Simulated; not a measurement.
# One crystal, many levels of theory: SiSe2 (1T monolayer), part 2 of 2

Which level of theory is worth its cost for the gap of SiSe2 (1T monolayer)?

Density functionals, hybrids and G0W0, plane waves, PAW. Known limits of the many-body steps: not at the basis limit; coarse mesh for a sheet; no spin-orbit coupling.

So far. Step 4 (HSE06 on the 6×6×1 mesh): The gap stands +0.64 eV against PBE. Step 5 (PBE0 on the 6×6×1 mesh): The gap stands +1.32 eV against PBE.

In doubt: masses and optical values from hybrid runs of this build are listed as unsure (step 7), which bears on the screening that GW takes from such a start.

### 6. G0W0@PBE, 6×6×1 mesh, 597 empty bands, screening to 90 eV, PAW set soft_1 files

Now the one-shot GW correction: screening in the RPA, then the self-energy of the levels asked for. This step takes PAW set soft_1 files.

This step: G0W0 on PBE, plane waves, PAW; PAW set soft_1.

File input.yaml:

```yaml
crystal:
  lattice:
    - [3.5082383166, 0.0, 0.0]
    - [-1.7541191583, 3.0382235047, 0.0]
    - [0.0, 0.0, 28.9]
  atoms:
    - { symbol: Si, position: [0.0, 0.0, 0.5] }
    - { symbol: Se, position: [0.3333333333, 0.6666666667, 0.5496987747] }
    - { symbol: Se, position: [0.6666666667, 0.3333333333, 0.4503012253] }
  periodic: [true, true, false]
kpoints:
  mp_grid: { grid: [6, 6, 1] }
hamiltonian:
  xc: pbe
  pseudopotentials: { kind: paw, paw: { folder: soft_1 } }
scf:
  occupations: { method: fixed }
  convergence: { dr2_threshold: 1.0e-10 }
gw:
  n_empty_bands: 597
  ecut_chi: 90.0
  qp_bands: [v2, c2]
  qp_kpoints: band_edges
  screening: { model: contour_deformation }
```

Started as:

```bash
$ dft run input.yaml --threads 4 --pin off --max-ram 17510MiB --backend cpu --events-out ev --progress --plain --runs-dir out
```

Numbers of over 12 decimals in the logs are rounded to 6 here.

What it wrote:

```text
[...]
Crystal: 3 atoms, lattice volume = 308.040 Å³
Basis set: ecut = 420 eV, 5971 PW (Γ)
Bands: 22, of which v1, the nominal top of the filled ones, is band 18 counted from 1 (17 counted from 0)
Symmetry: 12 space group operations
[...]
k-points: 7 of 36
[...]
1    20     -1.5428    -7.6150    -3.7094   -11.8420  0.7674    -1.0198    -1.0251  root
[...]
6    17     -6.8620   -16.9054     1.9197   -14.2834  0.7148    -7.5793    -7.5642  root
     6    18     -6.8620   -16.9054     1.9197   -14.2834  0.7148    -7.5793    -7.5642  root
     6    19     -3.6133    -9.7433    -3.3818   -13.6281  0.7411    -3.1024    -3.1104  root
     6    20     -0.1435    -7.4819    -4.1991   -12.1899  0.7434     0.3747     0.3653  root
[key lines of the parts left out:]
SCF converged after 10 iterations
Free energy (F): -11574.962369 eV
Fermi energy:    -5.658350 eV
```

Wall time 4.6 min (4 threads of Arm Neoverse V1, shared host); peak memory 3.7 GiB.

Numbers from this step:

| Item | Value |
| --- | --- |
| bands summed | 615 |
| plane waves in the screening matrix | 615 |
| G0W0 gap on the mesh | 1.526 eV |
| k of the valence top | 0, 0.1667, 0 |
| k of the conduction bottom | 0, -0.5, 0 |
| starting gap on the mesh | 0.4903 eV |
| least direct G0W0 gap on the computed points | 2.153 eV |

The gap on the mesh goes from 0.49 eV to 1.53 eV, a correction of +1.04 eV. Between the two edge states, bare exchange in place of the xc potential would open the gap by 5.34 eV, and correlation takes back 4.30 eV.

### 7. G0W0@HSE06, 6×6×1 mesh, 277 empty bands, screening to 54 eV, PAW set soft_1 files

One-shot GW remembers its start. Another functional's orbitals and levels show by how much. Bands and cutoff are not those of the step before, so part of the change comes from them.

This step: G0W0 on HSE06, plane waves, PAW; PAW set soft_1.

Changes to input.yaml since step 6:

```diff
@@ -13,3 +13,3 @@
 hamiltonian:
-  xc: pbe
+  xc: hse06
   pseudopotentials: { kind: paw, paw: { folder: soft_1 } }
@@ -17,6 +17,5 @@
   occupations: { method: fixed }
-  convergence: { dr2_threshold: 1.0e-10 }
 gw:
-  n_empty_bands: 597
-  ecut_chi: 90.0
+  n_empty_bands: 277
+  ecut_chi: 54.0
   qp_bands: [v2, c2]
```

What it wrote:

```text
[...]
Crystal: 3 atoms, lattice volume = 308.040 Å³
Basis set: ecut = 420 eV, 5971 PW (Γ)
Bands: 22, of which v1, the nominal top of the filled ones, is band 18 counted from 1 (17 counted from 0)
Symmetry: 12 space group operations
[...]
k-points: 7 of 36
[...]
SCF iter   6: F=-11574.967459 eV  HF=-11574.967457 eV  |F-HF|=2.41e-6  |Δ(HF+E_count)|=   8.88e-7  Δρ=6.94e-5  dr2=7.01e-6  ethr=2.96e-7  ⟨swp⟩=3.1  Hψ=393  notcnv=0
[...]
1    19     -2.6599    -9.9267    -3.2656   -13.8648  0.7797    -1.9792    -1.9874  root
     1    20     -1.1686    -6.9174    -3.1786   -10.5857  0.8096    -0.6755    -0.6789  root
[...]
6    17     -7.5187   -16.9396     1.9037   -14.8927  0.7643    -7.6626    -7.6621  root
     6    18     -7.5187   -16.9396     1.9037   -14.8927  0.7643    -7.6626    -7.6621  root
     6    19     -3.3643    -9.4327    -3.0320   -13.1032  0.7843    -2.7181    -2.7258  root
     6    20      0.2917    -7.1253    -3.6792   -11.3004  0.7886     0.7943     0.7875  root
[key lines of the parts left out:]
Free energy (F): -11578.414254 eV
Fermi energy:    -6.184178 eV
```

Wall time 4.5 min (4 threads); peak memory 3.7 GiB.

This step gave:

```yaml
bands_summed: 295
plane_waves_in_the_screening_matrix: 275
g0w0_gap_on_the_mesh: 1.805 eV
k_of_the_valence_top: 0, 0.1667, 0
k_of_the_conduction_bottom: 0, -0.5, 0
starting_gap_on_the_mesh: 1.135 eV
least_direct_g0w0_gap_on_the_computed_points: 2.482 eV
```

Against the run with 6×6×1 mesh, 597 empty bands, screening to 90 eV, PAW set soft_1 files on PBE, the gap moves by +0.28 eV, while the start moved by +0.64 eV.

### 8. The ladder

Times are wall times on 4 threads of Arm Neoverse V1, shared host, good to a factor of about two. G0W0 rows are gaps on the mesh, lowered by the amount that the mesh misses the start's edges, a rough step that assumes the same correction there, and left as they are where G0W0 moved an edge. Each GW time includes its own self-consistent start, and the row with a band path holds that path's cost.

| level | mesh | empty bands, cutoff | gap (eV) | least direct gap (eV) | time |
| --- | --- | --- | --- | --- | --- |
| PBE | 6×6×1 | - | 0.48 | 1.09 | 2.6 s |
| PBE+SOC | 9×9×1 | - | 0.48 | 1.08 | 33 s |
| HSE06 | 6×6×1 | - | 1.12 | 1.78 | 54 s |
| PBE0 | 6×6×1 | - | 1.79 | 2.47 | 52 s |
| G0W0@PBE | 6×6×1 | 597, 90 eV | 1.51 | - | 4.6 min |
| G0W0@HSE06 | 6×6×1 | 277, 54 eV | 1.79 | - | 4.5 min |

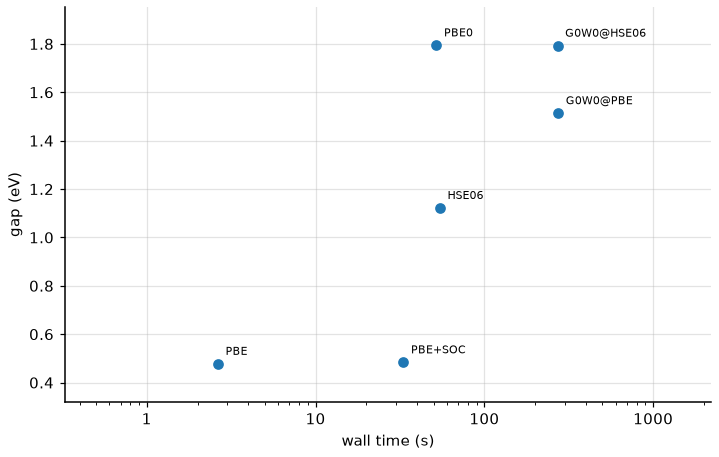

Gap against wall time for each level.

### 9. Outcome

| Property | Result |
| --- | --- |
| PBE | 0.48 eV |
| PBE+SOC | 0.48 eV |
| HSE06 | 1.12 eV |
| PBE0 | 1.79 eV |
| G0W0@PBE | 1.51 eV (615 bands) |
| G0W0@HSE06 | 1.79 eV (295 bands) |
| how G0W0 is read | gap on the mesh, lowered by the amount that the mesh misses the start's edges, a rough step that assumes the same correction there |
| known limits | not at the basis limit; coarse mesh for a sheet; no spin-orbit coupling |

In words: No functional comes within 0.25 eV of G0W0@PBE. Of the functionals, PBE0 lies nearest G0W0@PBE (+0.28 eV), at 0.19 times its time. The G0W0 values span 0.28 eV over their starting points, which themselves span 0.64 eV; the highest and lowest are at different counts of bands, so the spread is not like for like. PBE0 lies 0.67 eV above HSE06, from the long-range exchange that HSE06 screens away. Spin-orbit coupling changes the gap by about a hundredth of an eV at most, on unlike meshes. The G0W0 rows differ in bands and cutoff, so their differences hold a basis part of either sign. Bands and cutoff are finite, so the gap is not at the basis limit. The miss can reach some tenths of an eV and take either sign; the mesh is an error of its own. The mesh in the plane is coarse for a sheet; gap and any exciton binding can still move on denser ones.

[Paths, hosts, dates, memory and timing lines, banners, echoed tables and standing remarks are left out of the program output.]

[Logs are printed without paths, hosts, clocks, repeated set-up lines and the standing remarks that a program may print on its own settings, such as how far it seeks lower states.]

[Runs of the session that timed out or met a known fault of the program may be left out.]

[Cells called generated may have been cut or substituted from an entry of the Crystallography Open Database or the Materials Project.]

[Hosts, paths, dates, database ids (printed as entryN), source tags and the programs' standing remarks are cut or masked in the printed files.]
